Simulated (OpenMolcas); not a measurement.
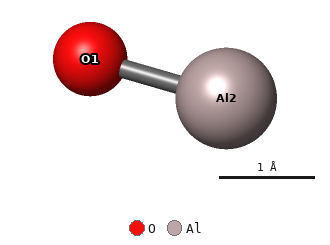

Fig. 1: The structure (ball-and-stick view, seen at an oblique angle; atoms are numbered from 1 in the order of the input). Sticks mark near contacts. Bond lengths as drawn: Al–O 1.57 Å.

# Single-point calculation, with input and output: AlO (part 1 of 2)

The run: single-point calculation of AlO (oxoaluminum), multiplicity 2, SMILES [O]=[Al]. Method and program: HF/ANO-XS-VDZ, UHF (OpenMolcas 26.06).

The geometry comes from this level: GFN2-xTB.

The input
```
* AlO Hartree-Fock

&gateway
  coord=mol.xyz
  basis=ANO-XS-VDZ
  group=NoSym
  ricd

&seward

&scf
  uhf
  spin=2
  scramble=0.25
  prorbitals=1 1
```

File mol.xyz
```
2

O      0.000000     0.000000     0.000000
Al     0.000000     0.000000     1.570050
```

Launched with:
```bash
export MOLCAS_MEM=1860
pymolcas step1.input > step1.log
```

The program's output
```
--- Start Module: gateway ---

                                              &GATEWAY

                       available to each process: 1.9 GB of memory, 1 thread

++    Symmetry information:
      ---------------------

                    Character Table for C1

                             E
                    a        1  x, y, xy, Rz, z, xz, Ry, yz, Rx, I
--

++    Basis set information:
      ----------------------

      Basis set label: O.ANO-XS...3S2P.

      Electronic valence basis set:
      ------------------
      Associated Effective Charge   8.000000 au
      Associated Actual Charge      8.000000 au
      Nuclear Model: Finite nucleus - Gaussian distribution
        Gaussian exponent, Xi/bohr**(-2):  5.86314E+08

      Shell  nPrim  nBasis  Cartesian Spherical Contaminant
         s       8       3        X
         p       4       2        X

      Basis set label: AL.ANO-XS...4S3P.

      Electronic valence basis set:
      ------------------
      Associated Effective Charge  13.000000 au
      Associated Actual Charge     13.000000 au
      Nuclear Model: Finite nucleus - Gaussian distribution
        Gaussian exponent, Xi/bohr**(-2):  4.43360E+08

      Shell  nPrim  nBasis  Cartesian Spherical Contaminant
         s      11       4        X
         p       7       3        X
--

++    Molecular structure info:
      -------------------------

                    ************************************************
                    **** Cartesian Coordinates / bohr, angstrom ****
                    ************************************************

     Center  Label                x              y              z                     x              y              z
        1      O1               0.000000       0.000000       0.000000              0.000000       0.000000       0.000000
        2      AL2              0.000000       0.000000       2.966965              0.000000       0.000000       1.570050
--

            Nuclear Potential Energy             35.05266068 au

--- Stop Module: gateway /rc=_RC_ALL_IS_WELL_ ---

--- Start Module: seward ---

                                              &SEWARD

                       available to each process: 1.9 GB of memory, 1 thread

               SEWARD will generate:
                  Multipole Moment integrals up to order  2
                  Kinetic Energy integrals
                  Nuclear Attraction integrals (finite nuclei - Gaussian type)
                  One-Electron Hamiltonian integrals
                  Velocity integrals
                  Orbital angular momentum around (  0.0000   0.0000   1.8627 )
                  Velocity quadrupole around (  0.0000   0.0000   1.8627 )
                  RI decomposed two-electron repulsion integrals stored Cholesky style
                   - acCD auxiliary basis
                   - CD Threshold:   1.00E-04

                   Integrals are discarded if absolute value <: 1.00E-14
                   Integral cutoff threshold is set to       <: 1.00E-16

            Nuclear Potential Energy             35.05266068 au

      Basis set specifications :
      Symmetry species         a
      Basis functions           22

--- Stop Module: seward /rc=_RC_ALL_IS_WELL_ ---

--- Start Module: scf ---

                                                &SCF

                       available to each process: 1.9 GB of memory, 1 thread

++    Input section:
      --------------

      Header of the integral files:

      Cartesian coordinates in angstrom:
      -----------------------------------------------------
      No.  Label        X            Y            Z
      -----------------------------------------------------
       1   O1         0.00000000   0.00000000   0.00000000
       2   AL2        0.00000000   0.00000000   1.57005000
      -----------------------------------------------------
      Nuclear repulsion energy =   35.05266068
--

++    Orbital specifications:
      -----------------------

      Symmetry species               1
                                     a
      Frozen orbitals                0
      Occupied orbitals alpha       11
      Occupied orbitals beta        10
      Secondary orbitals alpha      11
      Secondary orbitals beta       12
      Deleted orbitals               0
      Total number of orbitals      22
      Number of basis functions     22
--

      Molecular charge                           0.000

++    Optimization specifications:
      ----------------------------

      SCF Algorithm: LK-RI/DF USCF
      LK screening threshold:                     4.50E-02
      Local-Exchange (LK) algorithm.
       - the density matrix is decomposed
      The actual AO density is used
      Number of density matrices in core                 5
      Maximum number of NDDO SCF iterations            400
      Maximum number of HF SCF iterations              400
      Threshold for SCF energy change             1.00E-09
      Threshold for density matrix                1.00E-04
      Threshold for Fock matrix                   1.50E-04
      Threshold for linear dependence             1.00E-09
      Threshold at which DIIS is turned on        1.50E-01
      Maximum depth in the DIIS procedure                5
      Maximum depth in the BFGS Hessian update          30
      Threshold at which QNR/C2DIIS is turned on  7.50E-02
      Threshold for Norm(delta) (QNR/C2DIIS)      1.00E-03
      All orbitals punched on: UHFORB
--

      Input vectors read from INPORB
      Orbital file label: *Guess orbitals
      Start orbitals are scrambled in order to introduce symmetry breaking

++ Convergence information
                               UHF SCF        iterations: Energy and convergence statistics

Iter     Tot. SCF        One-elec.       Two-elec.     Energy      Max Dij or  Max Fij      DNorm      TNorm      AccCon     Time
         Energy          Energy          Energy        Change      Delta Norm                                                in Sec.
   1  -316.236895707  -514.144627250   162.855070866   0.00E+00    5.80E-01*   2.39E-01*    6.53E+00   6.17E+01   None         0.
   2  -312.375609131  -494.742537525   147.314267716   3.86E+00*   8.77E-01*   3.67E-01*    7.88E+00   5.88E+01   EDIIS        0.
   3  -315.602572469  -503.414432391   152.759199244  -3.23E+00*   1.79E-01*   1.14E-01*    6.51E+00   5.99E+01   EDIIS        0.
   4  -316.572266693  -509.886469722   158.261542351  -9.70E-01*   1.71E-01*   6.79E-02*    6.48E+00   6.09E+01   EDIIS        0.
   5  -316.572846680  -511.729907859   160.104400502  -5.80E-04*   3.21E-02*   3.11E-02*    6.48E+00   6.12E+01   EDIIS        0.
   6  -316.591027250  -510.778487037   159.134799109  -1.82E-02*   1.66E-02*   5.40E-03*    6.49E+00   6.11E+01   c2DIIS       0.
   7  -316.591672176  -510.842814950   159.198482097  -6.45E-04*   3.87E-02*   4.43E-03*    6.49E+00   6.11E+01   QNRc2DIIS    0.
   8  -316.592041097  -510.828794474   159.184092700  -3.69E-04*   5.80E-01*   4.47E-03*    6.49E+00   6.11E+01   QNRc2DIIS    0.
   9  -316.595554440  -510.710352509   159.062137392  -3.51E-03*   1.28E-01*   1.46E-02*    6.56E+00   6.11E+01   QNRc2DIIS    0.
  10  -316.591019846  -510.806796971   159.163116448   4.53E-03*   1.43E+00*   2.53E-02*    6.59E+00   6.11E+01   QNRc2DIIS    0.
  11  -316.580300071  -510.591566581   158.958605832   1.07E-02*   5.34E-01*   2.18E-02*    6.43E+00   6.10E+01   QNRc2DIIS    0.
  12  -316.546370806  -510.003570889   158.404539406   3.39E-02*   9.95E-01*   6.31E-02*    6.44E+00   6.09E+01   QNRc2DIIS    0.
  13  -316.589221558  -510.802162945   159.160280710  -4.29E-02*   1.71E-01*   6.64E-03*    6.47E+00   6.11E+01   QNRc2DIIS    0.
  14  -316.590752736  -510.823062874   159.179649461  -1.53E-03*   3.56E-02*   4.86E-03*    6.48E+00   6.11E+01   QNRc2DIIS    0.
  15  -316.591022108  -510.814073791   159.170391006  -2.69E-04*   2.77E-02*   4.21E-03*    6.48E+00   6.11E+01   QNRc2DIIS    0.
  16  -316.591242408  -510.816605120   159.172702034  -2.20E-04*   8.69E-03*   4.35E-03*    6.49E+00   6.11E+01   QNRc2DIIS    0.
  17  -316.591188613  -510.825511979   159.181662688   5.38E-05*   3.98E-02*   4.65E-03*    6.49E+00   6.11E+01   QNRc2DIIS    0.
  18  -316.591489306  -510.871735359   159.227585375  -3.01E-04*   2.38E-01*   6.27E-03*    6.49E+00   6.11E+01   QNRc2DIIS    0.
  19  -316.593163446  -510.848975070   159.203150947  -1.67E-03*   5.90E-02*   8.88E-03*    6.51E+00   6.11E+01   QNRc2DIIS    0.
  20  -316.593699344  -510.715198706   159.068838685  -5.36E-04*   1.00E-01*   7.95E-03*    6.51E+00   6.11E+01   QNRc2DIIS    0.
  21  -316.594831221  -510.712637295   159.065145397  -1.13E-03*   6.05E-02*   7.70E-03*    6.52E+00   6.11E+01   QNRc2DIIS    0.
  22  -316.595465142  -510.830270374   159.182144555  -6.34E-04*   1.39E-01*   1.11E-02*    6.53E+00   6.11E+01   QNRc2DIIS    0.
  23  -316.597089302  -510.776648264   159.126898284  -1.62E-03*   8.51E-02*   1.27E-02*    6.54E+00   6.11E+01   QNRc2DIIS    0.
  24  -316.597914828  -510.569820698   158.919245193  -8.26E-04*   1.14E-01*   1.04E-02*    6.54E+00   6.10E+01   QNRc2DIIS    0.
  25  -316.599513264  -510.547530008   158.895356067  -1.60E-03*   6.92E-02*   8.18E-03*    6.55E+00   6.10E+01   QNRc2DIIS    0.
  26  -316.600383098  -510.684567529   159.031523753  -8.70E-04*   1.36E-01*   1.31E-02*    6.56E+00   6.11E+01   QNRc2DIIS    0.
  27  -316.602100819  -510.608670155   158.953908658  -1.72E-03*   8.01E-02*   1.31E-02*    6.57E+00   6.11E+01   QNRc2DIIS    0.
  28  -316.602845207  -510.410232538   158.754726654  -7.44E-04*   9.36E-02*   8.69E-03*    6.57E+00   6.10E+01   QNRc2DIIS    0.
  29  -316.603941633  -510.392394021   158.735791711  -1.10E-03*   5.86E-01*   5.76E-03*    6.58E+00   6.10E+01   QNRc2DIIS    0.
  30  -316.603617370  -510.217888416   158.561610368   3.24E-04*   3.94E-01*   1.14E-02*    6.63E+00   6.10E+01   QNRc2DIIS    0.
  31  -316.605598338  -510.336485635   158.678226619  -1.98E-03*   1.08E-02*   3.47E-03*    6.59E+00   6.10E+01   QNRc2DIIS    0.
  32  -316.605651932  -510.330677062   158.672364452  -5.36E-05*   1.65E-01*   3.22E-03*    6.59E+00   6.10E+01   QNRc2DIIS    0.
  33  -316.605942783  -510.255321922   158.596718461  -2.91E-04*   3.80E-02*   1.00E-03*    6.60E+00   6.10E+01   QNRc2DIIS    0.
  34  -316.605977910  -510.271134633   158.612496046  -3.51E-05*   3.85E-03*   3.42E-04*    6.60E+00   6.10E+01   QNRc2DIIS    0.
  35  -316.605978300  -510.269951302   158.611312325  -3.89E-07*   3.58E-03*   4.00E-04*    6.60E+00   6.10E+01   QNRc2DIIS    0.
  36  -316.605978571  -510.272122105   158.613482857  -2.71E-07*   1.83E-03*   3.59E-04*    6.60E+00   6.10E+01   QNRc2DIIS    0.
  37  -316.605979441  -510.272360732   158.613720614  -8.70E-07*   4.70E-02*   3.73E-04*    6.60E+00   6.10E+01   QNRc2DIIS    0.
  38  -316.605992968  -510.276769374   158.618115728  -1.35E-05*   3.78E-02*   1.62E-03*    6.60E+00   6.10E+01   QNRc2DIIS    0.
  39  -316.606007897  -510.278677916   158.620009342  -1.49E-05*   9.15E-02*   2.35E-03*    6.60E+00   6.10E+01   QNRc2DIIS    0.
  40  -316.605976105  -510.271512811   158.612876028   3.18E-05*   8.91E-01*   3.45E-04*    6.60E+00   6.10E+01   QNRc2DIIS    0.
  41  -316.605307199  -510.143989669   158.486021793   6.69E-04*   6.37E-01*   1.95E-02*    6.64E+00   6.10E+01   QNRc2DIIS    0.
  42  -316.605733417  -510.222992343   158.564598248  -4.26E-04*   2.22E-01*   7.70E-03*    6.60E+00   6.10E+01   QNRc2DIIS    0.
  43  -316.605898227  -510.248240783   158.589681879  -1.65E-04*   1.38E-01*   3.64E-03*    6.60E+00   6.10E+01   QNRc2DIIS    0.
```

Cost: the OpenMolcas run behind this (2 atoms in its input) took 3 s on one thread of Arm Neoverse V1. The host was shared with other jobs, which can slow a run.
